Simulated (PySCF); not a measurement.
**C4H3F3O2Si: density, localisation and related maps**

The calculation's input:

```
{"job": {"kind": "nmr", "xc": "PBE0", "basis": "pcSseg-1"}, "charge": 0, "multiplicity": 1}
O     -0.179326     1.656422     1.009144
Si     0.303233     0.331958     0.234512
C     -1.273592    -0.647340    -0.097006
F     -1.126923    -1.963887    -0.347805
C     -2.504781    -0.159441    -0.089903
F     -3.619015    -0.845516    -0.302505
F     -2.793471     1.110793     0.132265
C      1.891826    -0.656856     0.496065
C      2.243825    -0.216176    -0.711249
O      1.232236     0.622529    -1.158718
H      0.339803     2.458491     1.026148
H      2.394189    -1.335207     1.152538
H      3.087610    -0.355284    -1.361214
```

Command:

```sh
OMP_NUM_THREADS=1 python probes_run.py task.json out
```

Geometry: GFN2-xTB.

These are results of PBE0/pcSseg-1, SCF density, gas phase, non-relativistic (PySCF 2.14.0), not measurements.

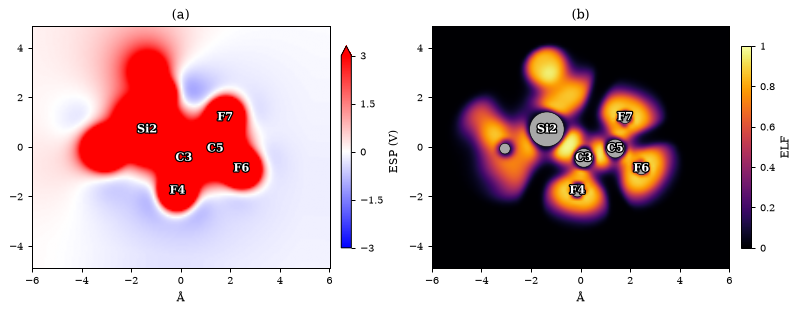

Figure 1. (a) electrostatic potential; (b) electron localisation function on the plane of atoms Si2, C3 and F4. Grey discs cover the atomic cores in the ELF map.

Read the bonding off the picture.

Answer. Atoms in the plane: Si, C and F.
C–F (1.32 Å): the ELF peaks at about 0.85 between the atoms, as expected for a polar covalent bond.
C–C (1.32 Å): the ELF peaks at about 0.95 between the atoms: a multiple bond.
C–Si (1.89 Å): the ELF peaks at about 1 between the atoms: a covalent bond.
The ELF also peaks beside F6, F7 and O1, away from the bonds: lone-pair regions.
In this plane, outside the dense part of the molecule, the potential is most negative (−1.0 V) near O1, which lies off the plane.

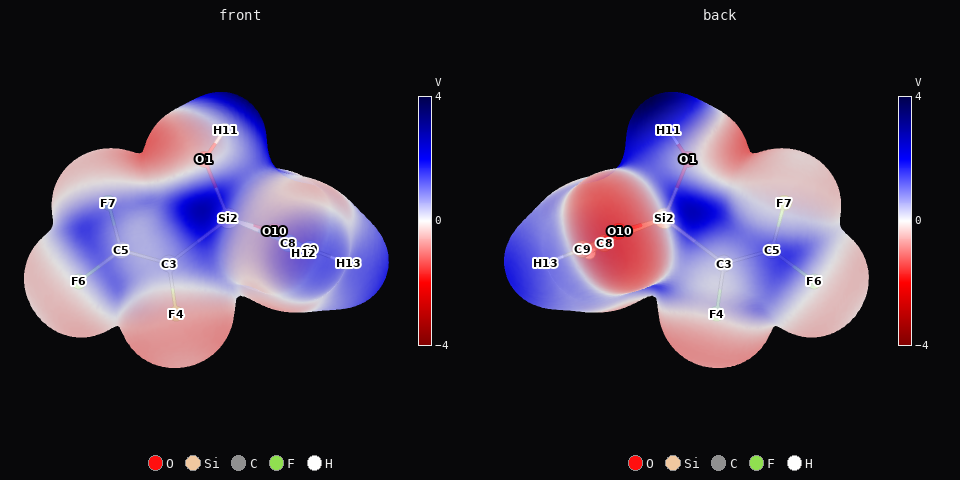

Figure 2. The molecular electrostatic potential painted on the density surface at 0.004 e/bohr³, seen from the front and from behind; red is negative and blue positive.

Which sites attract a positive test charge, and which a negative one?

Answer. A positive charge is drawn to the negative regions and a negative charge to the positive ones. The most negative region (about −1.6 V, or −37 kcal/mol for a unit charge) lies over O10, the most positive (about +3.8 V, or +88 kcal/mol for a unit charge) over H11. O10 is a likely acceptor of a hydrogen bond.

The PBE0/pcSseg-1 NMR shielding run behind this (13 atoms in its input) took 69 s of wall time on one thread of Arm Neoverse N1, with a peak memory of 0.98 GiB. The host was shared with other jobs.
